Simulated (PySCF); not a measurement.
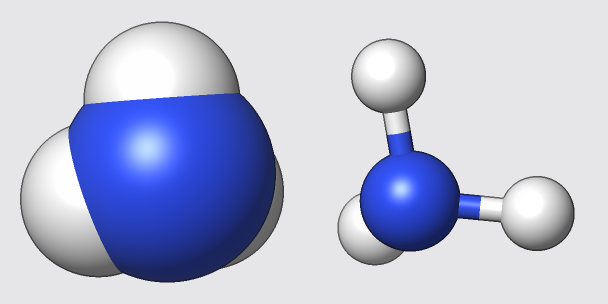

Two views of one molecule. Colours: nitrogen blue, hydrogen white.

The geometry was computed by an optimisation with PBE0-D3(BJ)/def2-SVP. No frequency run is at hand to confirm it as a minimum.

What does the picture show?

The molecule is NH₃. As SMILES it reads `N`. This geometry has C3v symmetry. Coordination: 1 N trigonal pyramidal.

Run time: the PBE0-D3(BJ)/def2-SVP geometry optimisation behind this (4 atoms in its input) took 0.92 s (wall time) on one thread of Arm Neoverse V1, with a peak memory of 0.23 GiB. The host was shared, so the time is rough.
